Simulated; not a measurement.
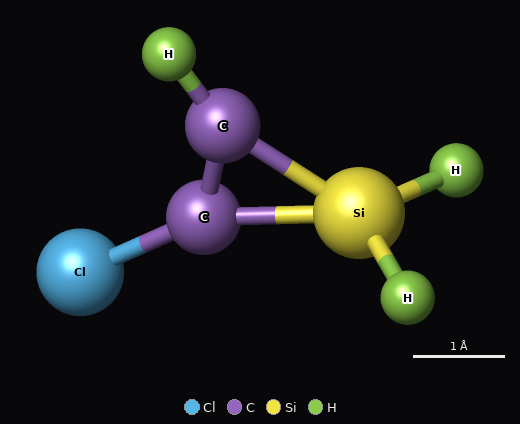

Fig. 1: The starting structure (ball-and-stick view, seen at a tilt). Bond lengths as drawn: C–C 1.32 Å, C–Cl 1.72 Å, C–H 1.07 Å, C–Si 1.80 to 1.81 Å and H–Si 1.47 Å.

## Geometry relaxation of C$_{2}$H$_{3}$ClSi (charge +1)

- system: C$_{2}$H$_{3}$ClSi, charge +1, multiplicity 2
- method: HF/6-31G*, UHF

The geometry was optimised with HF/6-31G*.

Input:
```yaml
crystal:
  periodic: [false, false, false]
  atoms:
    - symbol: Cl
      position_ang: [-1.154503, -2.307932, 0.423466]
    - symbol: C
      position_ang: [-0.355365, -0.811005, 0.160707]
    - symbol: C
      position_ang: [0.833699, -0.328780, 0.464981]
    - symbol: Si
      position_ang: [-0.181697, 0.874233, -0.438186]
    - symbol: H
      position_ang: [1.707987, -0.687950, 0.973056]
    - symbol: H
      position_ang: [-0.830303, 2.012702, 0.229163]
    - symbol: H
      position_ang: [0.041382, 1.180831, -1.858886]
basis:
  gaussian: {orbitals: "6-31G*"}
total_charge: 1
magnetization: {spin_polarized: true, initial_magnetization: 1}
hamiltonian: {xc: hf}
relax: {}
```

Run on 1 thread of Arm Neoverse V2, 112 GiB of memory available, shared host.

Launched with:
```bash
dft run in.yaml --threads 1 --pin off --max-ram 3480MiB --events-out events.jsonl --progress --plain --runs-dir runs
```

The program's output:
```
The last accepted step is kept in runs//last_step.txt (removed where the run ends without a failure and the disk answers)
Functional definition: HF
  name "HF"
  exchange = exact_x
  correlation = 0
791 factors; integrals over basis functions are off by at most 5.8e-4 eV
mean field evaluation 1: about -22457.7856 eV, gradient 2.1e1 eV
mean field evaluation 2: about -22457.7966 eV, gradient 2.1e1 eV
mean field evaluation 4: about -22461.5644 eV, gradient 3.3e0 eV
mean field evaluation 8: about -22461.9203 eV, gradient 2.6e-1 eV
mean field evaluation 16: about -22461.6039 eV, gradient 4.6e0 eV
mean field evaluation 32: about -22461.4969 eV, gradient 2.1e0 eV
mean field evaluation 64: about -22461.5557 eV, gradient 6.2e-1 eV
mean field evaluation 96: about -22460.3205 eV, gradient 1.9e0 eV
mean field -22461.92311603 eV, -825.4604492757 hartree, gradient 9.6e-6 eV, S^2 0.762074; 3 other end points of the search recorded, 0 dependent functions left out
the calculation of the forces begins
reference -22461.92311603 eV, -825.4604492757 hartree; 23, 22 occupied and 51, 52 virtual orbitals, 791 factors
relax step   1: F+E_penalty+E_count = -22461.92311603 eV  Δ(F+E_penalty+E_count) = +0.000e0 eV  max|allowed force component| = 5.498e0 eV/Å  Δτ_max = 0.0000 Å  (246 SCF iters, accepted)
these checks for a lower state are left out or cut short: starts, cluster_reference, orbital_swaps, neighbouring_geometries, increment
791 factors; integrals over basis functions are off by at most 6.2e-4 eV
mean field evaluation 128: about -22462.2674 eV, gradient 6.6e-2 eV
mean field -22462.28109766 eV, -825.4736048580 hartree, gradient 1.6e-5 eV, S^2 0.760397; 0 other end points of the search recorded, 0 dependent functions left out
the calculation of the forces begins
reference -22462.28109766 eV, -825.4736048580 hartree; 23, 22 occupied and 51, 52 virtual orbitals, 791 factors
relax step   2: F+E_penalty+E_count = -22462.28109766 eV  Δ(F+E_penalty+E_count) = -3.580e-1 eV  max|allowed force component| = 2.370e0 eV/Å  Δτ_max = 0.0866 Å  (42 SCF iters, accepted)
these checks for a lower state are left out or cut short: starts, cluster_reference, orbital_swaps, neighbouring_geometries, increment
791 factors; integrals over basis functions are off by at most 6.2e-4 eV
mean field -22462.35828712 eV, -825.4764415185 hartree, gradient 1.4e-5 eV, S^2 0.760867; 0 other end points of the search recorded, 0 dependent functions left out
the calculation of the forces begins
reference -22462.35828712 eV, -825.4764415185 hartree; 23, 22 occupied and 51, 52 virtual orbitals, 791 factors
relax step   3: F+E_penalty+E_count = -22462.35828712 eV  Δ(F+E_penalty+E_count) = -7.719e-2 eV  max|allowed force component| = 2.006e-1 eV/Å  Δτ_max = 0.0297 Å  (41 SCF iters, accepted)
these checks for a lower state are left out or cut short: starts, cluster_reference, orbital_swaps, neighbouring_geometries, increment
791 factors; integrals over basis functions are off by at most 6.2e-4 eV
mean field -22462.35974028 eV, -825.4764949211 hartree, gradient 2.2e-5 eV, S^2 0.760681; 0 other end points of the search recorded, 0 dependent functions left out
the calculation of the forces begins
reference -22462.35974028 eV, -825.4764949211 hartree; 23, 22 occupied and 51, 52 virtual orbitals, 791 factors
relax step   4: F+E_penalty+E_count = -22462.35974028 eV  Δ(F+E_penalty+E_count) = -1.453e-3 eV  max|allowed force component| = 4.486e-2 eV/Å  Δτ_max = 0.0120 Å  (40 SCF iters, accepted)
these checks for a lower state are left out or cut short: starts, cluster_reference, orbital_swaps, neighbouring_geometries, increment
791 factors; integrals over basis functions are off by at most 6.2e-4 eV
mean field -22462.35991748 eV, -825.4765014330 hartree, gradient 1.9e-5 eV, S^2 0.760691; 0 other end points of the search recorded, 0 dependent functions left out
the calculation of the forces begins
reference -22462.35991748 eV, -825.4765014330 hartree; 23, 22 occupied and 51, 52 virtual orbitals, 791 factors
relax step   5: F+E_penalty+E_count = -22462.35991748 eV  Δ(F+E_penalty+E_count) = -1.772e-4 eV  max|allowed force component| = 1.100e-2 eV/Å  Δτ_max = 0.0036 Å  (43 SCF iters, accepted)
these checks for a lower state are left out or cut short: starts, cluster_reference, orbital_swaps, neighbouring_geometries, increment
791 factors; integrals over basis functions are off by at most 6.2e-4 eV
mean field evaluation 160: about -22462.3466 eV, gradient 1.7e-4 eV
mean field -22462.35992324 eV, -825.4765016448 hartree, gradient 1.9e-5 eV, S^2 0.760705; 0 other end points of the search recorded, 0 dependent functions left out
the calculation of the forces begins
reference -22462.35992324 eV, -825.4765016448 hartree; 23, 22 occupied and 51, 52 virtual orbitals, 791 factors
relax step   6: F+E_penalty+E_count = -22462.35992324 eV  Δ(F+E_penalty+E_count) = -5.764e-6 eV  max|allowed force component| = 2.213e-2 eV/Å  Δτ_max = 0.0031 Å  (42 SCF iters, accepted)
these checks for a lower state are left out or cut short: starts, cluster_reference, orbital_swaps, neighbouring_geometries, increment
791 factors; integrals over basis functions are off by at most 6.2e-4 eV
mean field -22462.35994606 eV, -825.4765024833 hartree, gradient 1.9e-5 eV, S^2 0.760700; 0 other end points of the search recorded, 0 dependent functions left out
the calculation of the forces begins
reference -22462.35994606 eV, -825.4765024833 hartree; 23, 22 occupied and 51, 52 virtual orbitals, 791 factors
relax step   7: F+E_penalty+E_count = -22462.35994606 eV  Δ(F+E_penalty+E_count) = -2.281e-5 eV  max|allowed force component| = 1.750e-3 eV/Å  Δτ_max = 0.0010 Å  (44 SCF iters, accepted)
791 factors; integrals over basis functions are off by at most 6.2e-4 eV
mean field evaluation 192: about -22461.6926 eV, gradient 4.9e0 eV
mean field evaluation 224: about -22460.8966 eV, gradient 8.8e0 eV
mean field evaluation 256: about -22462.3454 eV, gradient 1.7e-1 eV
```

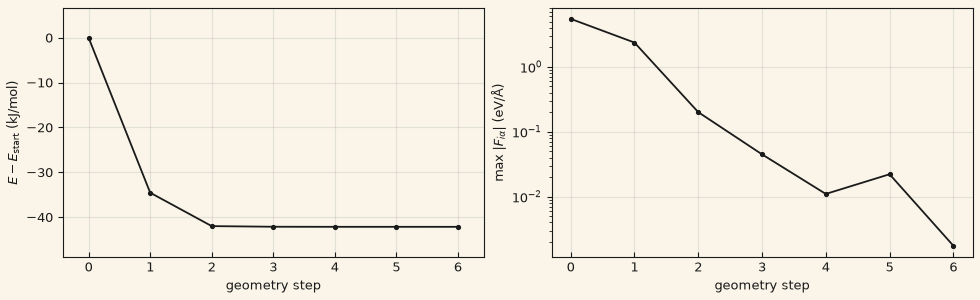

Fig. 2: Progress of the relaxation, step by step (the first geometry is step 0 here and step 1 in the log).

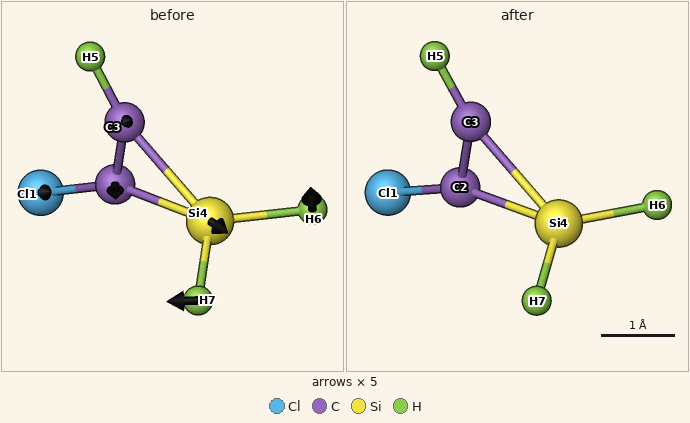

Fig. 3: Before (left) and after (right) the relaxation, at one scale (ball-and-stick view, seen at a tilt). The black arrows give the displacements, magnified 5 times. After 6 geometry steps the energy has fallen by 42.1 kJ/mol. The largest force component goes from 5.5 to 0.0018 eV/Å. The largest moves after the best rigid fit, 0.089 Å, are those of H6 and H7. By element the largest moves are H 0.089 Å, Si 0.068 Å, C 0.058 Å, Cl 0.050 Å. Among the contacts that change: C2–C3 1.319 → 1.404 Å, Cl1–C2 1.717 → 1.635 Å, C2–Si4 1.797 → 1.874 Å, C3–Si4 1.815 → 1.868 Å. Among the angles that change: H6–Si4–H7 110.1° → 121.4°, C2–Si4–H6 122.2° → 116.6°, Cl1–C2–Si4 156.0° → 158.8°. (Atoms are counted from 1 in the order of the input.)

```
mean field -22462.35994606 eV, -825.4765024833 hartree, gradient 1.9e-5 eV, S^2 0.760700; 3 other end points of the search recorded, 0 dependent functions left out
the calculation of the forces begins
reference -22462.35994606 eV, -825.4765024833 hartree; 23, 22 occupied and 51, 52 virtual orbitals, 791 factors
Total energy: -22462.35994606 eV, -825.4765024833 hartree
Atom 0 at    -1.132050    -2.264529     0.415547 Å, force     0.000034     0.000024     0.000005 eV/Å
Atom 1 at    -0.409287    -0.823705     0.143256 Å, force     0.000972     0.001532    -0.000204 eV/Å
Atom 2 at     0.854200    -0.301309     0.462596 Å, force     0.001082     0.000541     0.000236 eV/Å
Atom 3 at    -0.194074     0.934505    -0.467365 Å, force    -0.001750    -0.000912    -0.000367 eV/Å
Atom 4 at     1.713393    -0.693639     0.977580 Å, force    -0.000697    -0.001070     0.000135 eV/Å
Atom 5 at    -0.844334     1.978274     0.310465 Å, force     0.000305    -0.000177    -0.000202 eV/Å
Atom 6 at     0.073352     1.102502    -1.887778 Å, force     0.000054     0.000062     0.000397 eV/Å
Dipole moment:     0.370142     0.547513    -0.063607 e Å
```

Trajectory as extended XYZ (Å, eV, eV/Å), 7 frames, from step=1 to step=7:
```
7
Properties=species:S:1:pos:R:3:forces:R:3 step=1 energy=-22461.92312
Cl   -1.1545   -2.3079    0.4235    1.1885   1.9601  -0.2847
C    -0.3554   -0.8110    0.1607   -5.4979  -4.6573  -0.4397
C     0.8337   -0.3288    0.4650    4.7412   0.9890   1.5853
Si   -0.1817    0.8742   -0.4382   -0.7824   2.7797  -1.4340
H     1.7080   -0.6879    0.9731    0.0598  -0.1132   0.0701
H    -0.8303    2.0127    0.2292    0.1125  -0.4478   0.3303
H     0.0414    1.1808   -1.8589    0.1783  -0.5105   0.1729
7
Properties=species:S:1:pos:R:3:forces:R:3 step=2 energy=-22462.28110
Cl   -1.1568   -2.2765    0.4100    0.6419   1.1330  -0.1835
C    -0.3928   -0.8068    0.1434   -1.7841  -2.3702   0.1995
C     0.8479   -0.3046    0.4613    1.3746   0.2260   0.4838
Si   -0.1978    0.9051   -0.4572   -0.2319   1.4424  -0.6715
H     1.7217   -0.6690    0.9712   -0.0494  -0.1107   0.0235
H    -0.8378    1.9785    0.3084    0.0738  -0.2074  -0.0442
H     0.0769    1.1055   -1.8828   -0.0249  -0.1132   0.1923
7
Properties=species:S:1:pos:R:3:forces:R:3 step=3 energy=-22462.35829
Cl   -1.1381   -2.2534    0.4086   -0.0381  -0.0916   0.0206
C    -0.4051   -0.8190    0.1431   -0.1052  -0.1219   0.0046
C     0.8569   -0.3057    0.4655    0.1032   0.2006  -0.0368
Si   -0.1944    0.9328   -0.4668    0.0500   0.0277   0.0098
H     1.7204   -0.6903    0.9792   -0.0276  -0.0438   0.0060
H    -0.8487    1.9724    0.3131    0.0107   0.0128  -0.0063
H     0.0703    1.0954   -1.8883    0.0071   0.0162   0.0022
7
Properties=species:S:1:pos:R:3:forces:R:3 step=4 energy=-22462.35974
Cl   -1.1359   -2.2640    0.4138    0.0097  -0.0048   0.0060
C    -0.4088   -0.8249    0.1439   -0.0187  -0.0011  -0.0074
C     0.8542   -0.3023    0.4630    0.0003   0.0449  -0.0177
Si   -0.1970    0.9330   -0.4680    0.0401  -0.0167   0.0234
H     1.7165   -0.6888    0.9770   -0.0112  -0.0231   0.0045
H    -0.8429    1.9776    0.3120   -0.0103   0.0007  -0.0038
H     0.0752    1.1015   -1.8873   -0.0098   0.0002  -0.0050
7
Properties=species:S:1:pos:R:3:forces:R:3 step=5 energy=-22462.35992
Cl   -1.1344   -2.2639    0.4144    0.0104   0.0024   0.0034
C    -0.4087   -0.8241    0.1437   -0.0019   0.0107  -0.0050
C     0.8548   -0.3014    0.4629   -0.0068   0.0020  -0.0036
Si   -0.1941    0.9342   -0.4673    0.0011  -0.0110   0.0048
H     1.7150   -0.6920    0.9776   -0.0033  -0.0067   0.0013
H    -0.8446    1.9776    0.3108    0.0003   0.0013  -0.0006
H     0.0732    1.1017   -1.8877    0.0002   0.0014  -0.0002
7
Properties=species:S:1:pos:R:3:forces:R:3 step=6 energy=-22462.35992
Cl   -1.1317   -2.2648    0.4158   -0.0079  -0.0035  -0.0019
C    -0.4101   -0.8236    0.1429    0.0221  -0.0037   0.0107
C     0.8537   -0.3019    0.4626   -0.0051   0.0162  -0.0086
Si   -0.1941    0.9346   -0.4674    0.0036  -0.0047   0.0034
H     1.7138   -0.6930    0.9775   -0.0109  -0.0059  -0.0022
H    -0.8440    1.9783    0.3107   -0.0008   0.0007  -0.0009
H     0.0737    1.1025   -1.8877   -0.0009   0.0009  -0.0004
7
Properties=species:S:1:pos:R:3:forces:R:3 step=7 energy=-22462.35995
Cl   -1.1321   -2.2645    0.4155    0.0000   0.0000   0.0000
C    -0.4093   -0.8237    0.1433    0.0010   0.0015  -0.0002
C     0.8542   -0.3013    0.4626    0.0011   0.0005   0.0002
Si   -0.1941    0.9345   -0.4674   -0.0018  -0.0009  -0.0004
H     1.7134   -0.6936    0.9776   -0.0007  -0.0011   0.0001
H    -0.8443    1.9783    0.3105    0.0003  -0.0002  -0.0002
H     0.0734    1.1025   -1.8878    0.0001   0.0001   0.0004
```

Summary:

| quantity | value |
| --- | --- |
| outcome | converged |
| total energy | −825.476502 hartree |
| basis functions | 74 |
| largest force | 0.002 eV/Å |
| ⟨S²⟩ | 0.761 |
| SCF solution under orbital rotations | stable |
| wall time | 23 s |
| peak memory | 0.17 GiB |
